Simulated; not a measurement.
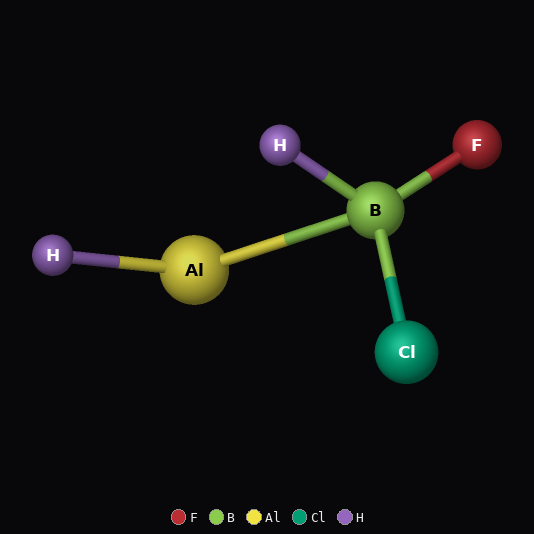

A ball-and-stick model of a molecule. Every bond is drawn as one stick, whatever its order.

> Count the atoms of each element.

AlBClFH2, 6 atoms: 1 aluminium, 1 boron, 1 chlorine, 1 fluorine and 2 hydrogen.

> How many bonds of each kind are drawn?

1 B–F, 1 Al–B, 1 B–H, 1 Al–H, 1 B–Cl. Sticks follow a distance rule.

> How many atoms are distinct by symmetry?

6: 1 F, 1 B, 1 Al, 1 Cl, 1 H, 1 H.

> Which point group does it belong to?

C1.

The parts below concern this one geometry. Atoms keep their numbers from picture to picture. The geometry was computed by an optimisation with PBE0-D4/def2-TZVP. No frequency run is at hand to confirm it as a minimum.

**Electronic properties**

No frequency run is at hand to confirm it as a minimum. Properties computed with RKS PBE0-D4/def2-TZVPP.

> Give the HOMO–LUMO gap at this level.

4.03 eV.

> Estimate the HOMO energy (Kohn–Sham orbital).

−6.54 eV.

**Dipole moment**

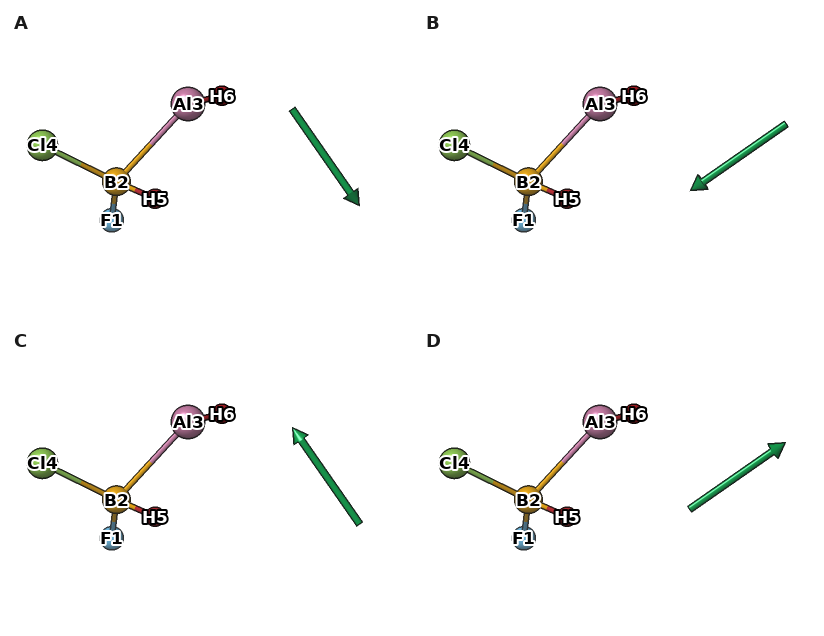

The same molecule four times, each with an arrow. No frequency run is at hand to confirm it as a minimum. Level of theory: RKS PBE0-D4/def2-TZVP.

> Which arrow points along the dipole moment, from the negative to the positive end?

D. The dipole moment is 2.75 D; it points from the side of F1, Cl4 to the side of H6 (the outermost atoms at the two ends).

**Charges**

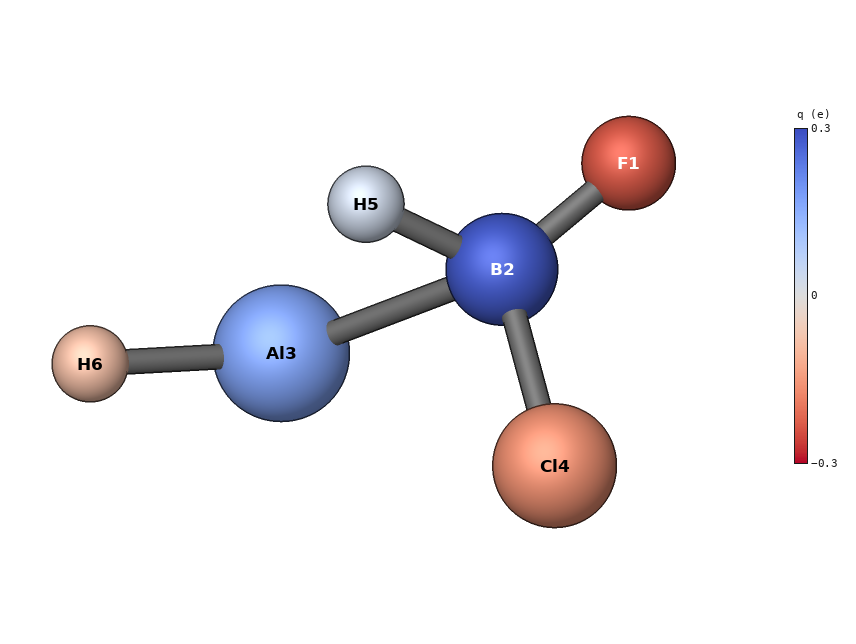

Atoms are coloured by their Mulliken charges. No frequency run is at hand to confirm it as a minimum. Properties computed with RKS PBE0-D4/def2-TZVP.

List the Mulliken charges.

```
atom  value (e)
  F1      −0.23
  B2       0.28
 Al3       0.16
 Cl4      −0.16
  H5       0.03
  H6      −0.08
```

Mulliken values depend strongly on the basis set and can even reverse the polarity of a bond.

Wall time of the runs with 6 atoms in the input: PBE0-D4/def2-TZVPP, 2.5 s; PBE0-D4/def2-TZVP, 47 s. They ran on 2 threads of Arm Neoverse V2. Launch command: `dft run in.yaml --threads 2 --pin off --events-out ev --progress --plain --max-ram 4352MiB`. The times give a sense of scale, and aren't a controlled comparison. The hosts were shared, so the times are rough. The program was a development build.
